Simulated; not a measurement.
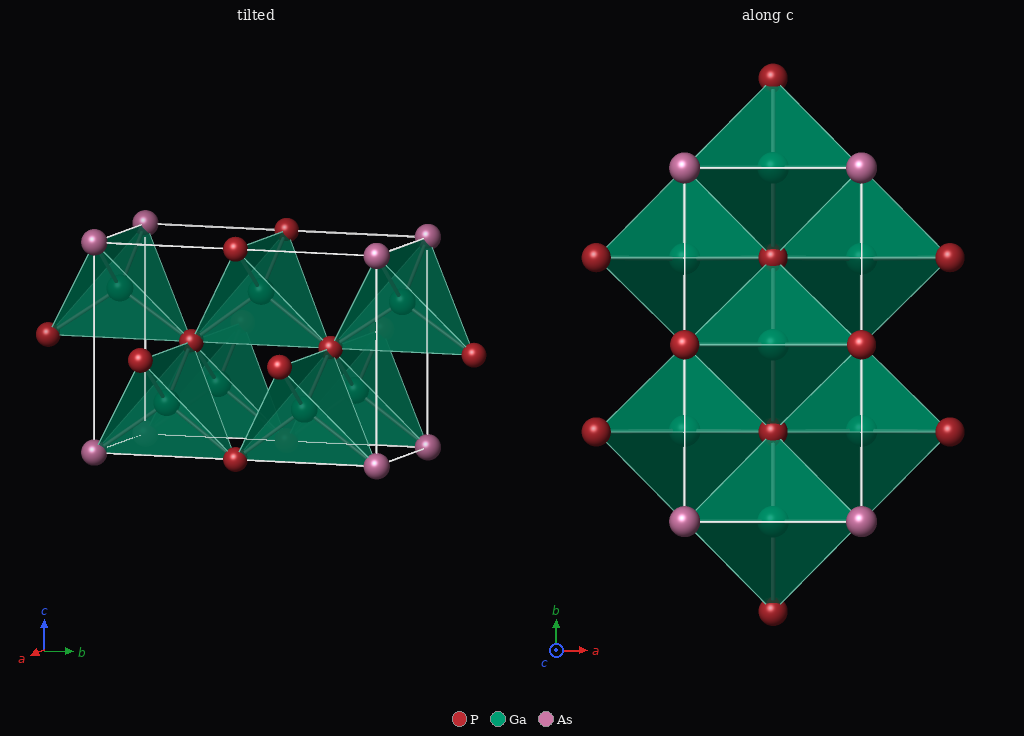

Polyhedral representation of a periodic structure, projected slightly off an axis and along the c axis. The conventional unit cell is outlined; an atom on or near a face, edge or corner is repeated at each equivalent position. A few atoms beyond the faces are included.

Ga$_{4}$AsP$_{3}$, space group Pmm2 (No. 25), a = 3.894 Å, b = 7.785 Å, c = 5.500 Å, α = 90.00°, β = 90.00°, γ = 90.00°. Provenance: a structure type filled with these elements by a generator (whether the compound takes this form wasn't checked). Earlier steps of the study may have refined or changed the cell and positions. The program was used for an electronic-structure calculation on it.

This one geometry was computed with an electronic-structure code (DFT, plane waves, PAW) at five levels of theory: r2SCAN, PBE with spin-orbit coupling, PBE0, HSE06 and PBE. It was relaxed beforehand with r2SCAN.

### Which level gives the highest pressure at this volume, and what does that say about its equilibrium volume?

Highest: PBE with spin-orbit coupling (2.5 GPa) and PBE (2.6 GPa), which points to the largest equilibrium volume. Lowest, with the smallest volume: r2SCAN (0.0 GPa). Levels within 0.5 GPa of each other can't be told apart.

### How does the band gap change with the level of theory?

PBE with spin-orbit coupling: a gap of 1.36 eV, indirect, though the smallest direct gap is only 8 meV larger; PBE: a gap of 1.40 eV, indirect, though the smallest direct gap is only 8 meV larger; r2SCAN: a gap of 1.68 eV, indirect; HSE06: a gap of 2.05 eV, indirect; PBE0: a gap of 2.71 eV, indirect.

### Collect the results in a table.

| level | cutoff (eV) | k-mesh of the run's cell | gap (eV) | pressure (GPa) |
| --- | --- | --- | --- | --- |
| r2SCAN | 500 | 6×4×6 | 1.68 | 0.0 |
| PBE with spin-orbit coupling | 420 | 6×4×6 | 1.36 | 2.5 |
| PBE0 | 420 | 4×2×4 | 2.71 | 0.5 |
| HSE06 | 420 | 4×2×4 | 2.05 | 0.8 |
| PBE | 420 | 6×4×6 | 1.40 | 2.6 |

Gaps are taken on the k-mesh, the band path or extra points of each run.

Cost: 5 timed runs behind this (inputs of 8 atoms) took 38 s to 7.6 min of wall time each (median 2.5 min), on 4 threads of Intel Xeon at 2.5 GHz (Skylake/Cascade Lake). For example: PBE band structure, 38 s; r2SCAN single point, 38 s; PBE0 single point, 7.4 min; HSE06 single point, 7.6 min. Launch command: `dft run input.yaml --threads 4 --pin off --max-ram 6451MiB --backend cpu --events-out ev --progress --plain --runs-dir out`. The times give a sense of scale, and aren't a controlled comparison. The hosts were shared, so the times are rough. The program was a development build.
